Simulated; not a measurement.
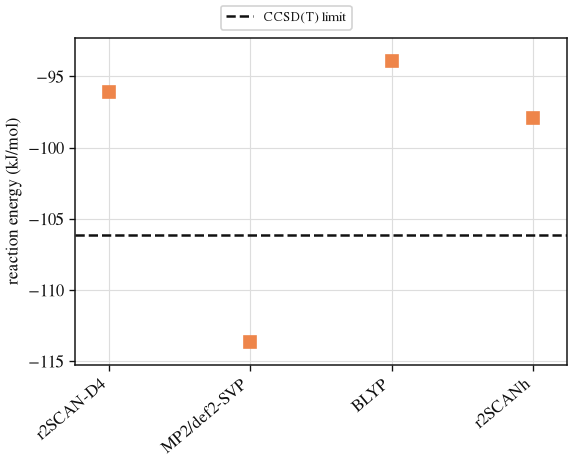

Electronic reaction energy of CH₇FOSi₂ (CO[SiH](F)[SiH3]) + GeHOCl ([OH][Ge][Cl]) [singlet] → GeSiH₃OCl ([SiH3][O][Ge][Cl]) [singlet] + CH₅FOSi (CO[SiH2]F) (SMILES in brackets) at several levels (functionals in def2-TZVPP unless a basis is named), isolated molecules at PBE0-D4 triple-zeta geometries, minima by their frequencies, no zero-point or thermal terms. The line is frozen-core CCSD(T) at the basis limit (MP2 extrapolated from triple and quadruple zeta, plus CCSD(T) less MP2 in a smaller set). No dispersion term is added to BLYP and r2SCANh. The distance of MP2/def2-SVP to the limit includes basis error.

Question: Which level comes closest to the line (CCSD(T) limit), and which misses most?

Answer: Closest MP2/def2-SVP (−113.7 kJ/mol), against −106.2 kJ/mol; farthest BLYP (−93.9 kJ/mol).

Question: What do zero-point energy and temperature add?

Answer: Zero-point change −1.6 kJ/mol; at 298.15 K and 1 bar the CCSD(T) limit plus thermal terms gives an enthalpy of reaction of −108.8 and a free energy of −107.7 kJ/mol (harmonic PBE0-D4 modes, ideal gas).

Note: no scalar relativity up to krypton; outer-core shells are correlated without core-valence functions, which makes the correlated values less sure; one conformer of each flexible molecule.
